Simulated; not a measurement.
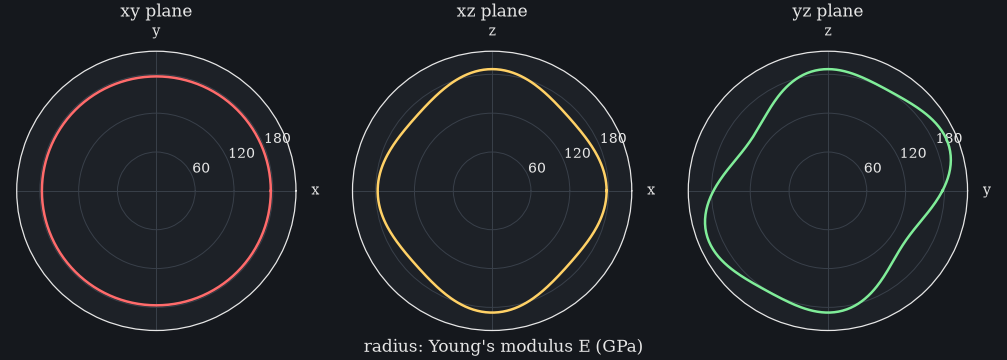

Calculation: elastic stress-strain coefficients at zero temperature from small strains of the given cell, Voigt order xx yy zz yz xz xy, Cartesian axes of the cell vectors; plane waves with PAW datasets, Γ-centred k mesh. Level: PBE, no spin polarisation.

wave cutoff 420 eV; k mesh 9×9×9; occupations fixed; ions clamped; strain amplitude 0.002.

Starting cell:
```yaml
crystal:
  lattice:
    - [1.68318, 0.97179, 5.54638]
    - [-1.68318, 0.97179, 5.54638]
    - [0.00000, -1.94357, 5.54638]
  atoms:
    - { symbol: Mg, position: [0.23853, 0.23853, 0.23853] }
    - { symbol: Mg, position: [0.76147, 0.76147, 0.76147] }
    - { symbol: S, position: [0.00000, 0.00000, 0.00000] }
    - { symbol: O, position: [0.50000, 0.50000, 0.50000] }
```

Figure. Young's modulus as a function of direction in the xy, xz and yz planes for Mg₂SO, space group R-3m (No. 166) (cell built by us, not taken from a database).

Over all directions E runs from 143 to 200 GPa, a ratio of 1.40. E is 177 GPa along x, 177 GPa along y and 188 GPa along z, and 148 GPa along the body diagonal x + y + z. The Hill averages are K = 99 GPa and G = 72 GPa with the ions clamped, Poisson's ratio 0.21; K/G = 1.37.

Keep in mind: odd k mesh can miss points on the zone edge.

Time and hardware: the PBE elastic-constant run behind this (4 atoms in its input) took 33 s on one thread (processor not recorded). The program was a development build.
